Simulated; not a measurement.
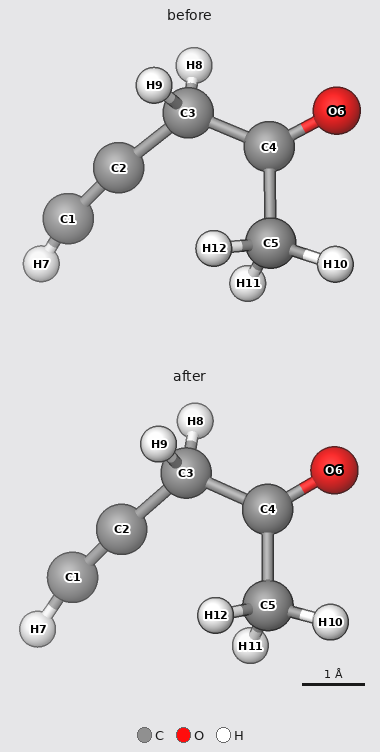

The structure of C5H6O before (top) and after (bottom) a relaxation, at one scale.

The picture is a ball-and-stick view, seen from a free direction.

Method: RKS revPBE/cc-pVDZ.

The input:
```yaml
crystal:
  periodic: [false, false, false]
  atoms:
    - {symbol: C, position_ang: [-1.498981, -1.631492, -1.232815]}
    - {symbol: C, position_ang: [-0.617723, -1.366209, -0.371461]}
    - {symbol: C, position_ang: [0.331977, -0.888798, 0.714885]}
    - {symbol: C, position_ang: [0.440775, 0.511037, 1.020607]}
    - {symbol: C, position_ang: [0.271870, 1.525850, -0.270602]}
    - {symbol: O, position_ang: [0.929838, 1.071799, 2.017669]}
    - {symbol: H, position_ang: [-2.165753, -1.621508, -1.865114]}
    - {symbol: H, position_ang: [0.229010, -1.342286, 1.497522]}
    - {symbol: H, position_ang: [1.357503, -1.405326, 0.302217]}
    - {symbol: H, position_ang: [0.703455, 2.649398, -0.095362]}
    - {symbol: H, position_ang: [-0.739739, 1.465070, -0.639189]}
    - {symbol: H, position_ang: [0.661760, 0.946852, -1.106268]}
basis:
  gaussian: {orbitals: cc-pVDZ, fitting: {mean_field: def2-universal-jkfit}}
hamiltonian: {xc: {name: revPBE}}
relax: {f_tol: 0.001, max_steps: 2}
```

Run as
```bash
dft run in.yaml --threads 4 --pin off --events-out ev --progress --plain --max-ram 10444MiB
```

### What changed between the two?

The relaxation stopped without meeting its thresholds, so the last structure isn't shown to be converged. The input was poor on purpose: steps. Over 1 geometry step the energy falls by 258.9 kJ/mol. The largest force component goes from 11 to 3.4 eV/Å. The largest move after the best rigid fit is that of C4, 0.19 Å. Largest moves by element: C 0.19 Å, H 0.17 Å, O 0.07 Å. Some distances before and after: C3–H8 0.910 → 1.059 Å, C1–H7 0.919 → 1.056 Å, C5–H10 1.216 → 1.130 Å, C3–H9 1.220 → 1.154 Å. Bond angles that change, for instance: H11–C5–H12 92.5° → 102.5°, C4–C3–H9 114.9° → 106.6°, C2–C3–H9 98.7° → 106.6°. Cost: 0.95 s on 4 threads of Intel Xeon 6975P-C, on a shared host.
